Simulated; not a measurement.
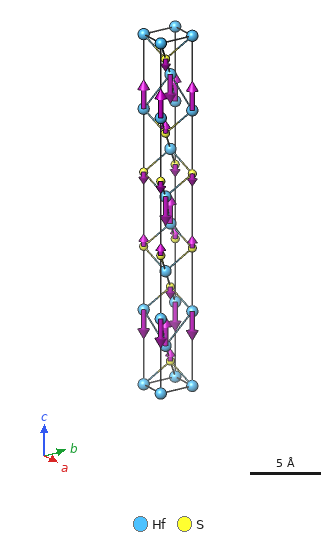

A relaxation of solid Hf3S2 (built on the tetradymite_166 type). The starting structure is drawn; purple arrows show the displacements (the part carried along by the change of the cell is left out), magnified 20 times.

The picture is a ball-and-stick view of the conventional cell (3 times the calculation's cell), seen slightly off an axis. Lengths and directions refer to the drawn axes.

Case: anti-tetradymite type (R-3m, No. 166).

Theory: DFT PBE, scalar-relativistic, plane waves, PAW. Set-up: plane-wave cutoff 420 eV; k-point mesh 12 × 12 × 12; occupations gaussian; smearing width 0.1 eV; no spin polarisation; cell and atoms relaxed; force threshold 0.01 eV/Å; at most 80 steps.

> Which element moves most?

Hafnium: up to 0.11 Å, against 0.05 Å for sulfur.

> What happened in the run?

The largest moves relative to the cell, 0.11 Å, are those of Hf atoms. Largest moves by element: Hf 0.11 Å, S 0.05 Å. The volume changes by +0.4 %, with a = b 3.545 → 3.423 Å (−3.4 %), c 25.682 → 27.664 Å (+7.7 %). Some distances before and after: Hf–Hf 3.545 → 3.423 Å, Hf–Hf 3.142 → 3.068 Å, Hf–S 2.556 → 2.614 Å, Hf–S 2.572 → 2.624 Å. Among the angles between lasting bonds that change: S–Hf–S 87.8° → 81.8°, Hf–S–Hf 87.8° → 81.8°, Hf–S–Hf 92.5° → 98.4°. The space group stays R-3m (No. 166). Over 8 accepted moves (13 points after the start) the energy falls by 5.2 meV per atom. Largest force component: 0.099 eV/Å at the start, 0.00036 eV/Å at the end. Pressure: 0.26 GPa at the start and 0.00 GPa at the end. The line search rejected the trial steps at points 1, 6, 11 of the run, counted from 0. At 2 points the geometry stayed and the basis and grid were re-selected for the new cell (energy shift of 0.1 meV per atom at most each time). Cost: 7.8 min on 1 thread of Intel(R) Xeon(R) 6975P-C (Granite Rapids), on a shared host, peak memory 0.94 GiB.
